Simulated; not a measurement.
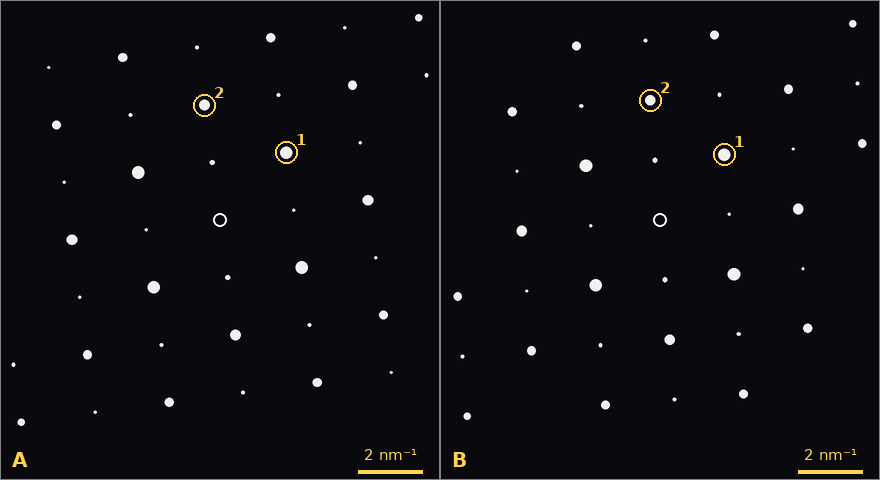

Kinematic electron diffraction patterns (120 kV, B = 0.5 Å², same scale) along [1-10] of the run's own cell, for the start and the end of one relaxation of RbH4Br with DFT, PAW plane waves, pbesol. k mesh 5×5×5. The start is a generated model structure, and the relaxation ends in the nearest stationary point of its symmetry, not necessarily the ground state. Spot 1 is -1 -1 -2 and spot 2 is 0 0 -2 in both.

Start structure:

```
CELL_PARAMETERS angstrom
0.00000 6.01673 0.00000
6.01673 0.00000 0.00000
3.00836 3.00836 -5.47595
ATOMIC_POSITIONS crystal
Br 0.50000 0.00000 0.00000
Br 0.00000 0.50000 0.00000
Rb 0.25000 0.25000 0.50000
Rb 0.75000 0.75000 0.50000
H 0.76670 0.26670 0.76680
H 0.26670 0.46650 0.76680
H 0.46650 0.96650 0.76680
H 0.96650 0.76670 0.76680
H 0.73330 0.53350 0.23320
H 0.23330 0.73330 0.23320
H 0.03350 0.23330 0.23320
H 0.53350 0.03350 0.23320
```

**Which pattern belongs to the start structure, and which to the relaxed one?**

A is the start: its cell gives d(1) = 3.360 Å, d(2) = 2.738 Å and an angle of 52.2°. B is the relaxed structure, with d(1) = 3.464 Å (+3.1 %), d(2) = 2.646 Å (-3.4 %) and 49.1°.

**What did the relaxation do to the structure and the energy?**

The volume changed by +12.1 % to 18.51 Å³ an atom; with the mean shift removed, the atoms moved by up to 0.16 Å relative to the cell; the space group stayed I4/mcm (No. 140); the free energy fell by 25 meV an atom. Relaxed cell: a = 6.479 Å, b = 6.479 Å, c = 7.000 Å, α = 62.43°, β = 62.43°, γ = 90.00°.

Time and hardware: the run behind this (12 atoms in its input) took 85 s of wall time on 2 threads of Arm Neoverse V1, with a peak memory of 0.52 GiB. Launch command: `dft run input.yaml --threads 2 --pin off --max-ram 3584MiB --backend cpu --events-out ev --progress --plain --runs-dir out`. The host was shared with other jobs. The program was a development build.
